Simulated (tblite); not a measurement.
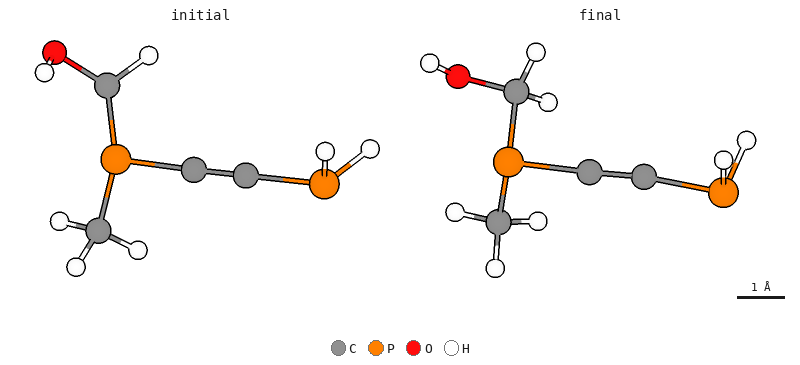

The structure of C4H8OP2 before (left) and after (right) a relaxation, at one scale.

The picture is a ball-and-stick view, seen at a tilt.

Method: tblite, GFN2-xTB geometry optimisation, gas phase. 

> Summarise the run.

The largest move after the best rigid fit is that of an H atom, 1.07 Å. Largest moves by element: H 1.07 Å, O 0.88 Å, P 0.57 Å, C 0.41 Å. Some distances before and after: H–P 1.477 → 1.401 Å, C–P 1.827 → 1.760 Å, C–P 1.830 → 1.884 Å, C–H 1.138 → 1.089 Å. Bond angles that change, for instance: C–P–C 115.9° → 97.5°, C–P–C 113.4° → 96.2°, C–P–H 109.7° → 95.0°. Among other motions, groups turn about C–O by about 40°. After 119 geometry steps the energy has fallen by 1.679 eV. Cost: 0.84 s on 1 thread of Intel(R) Xeon(R) Platinum 8375C CPU @ 2.90GHz, on a shared host.
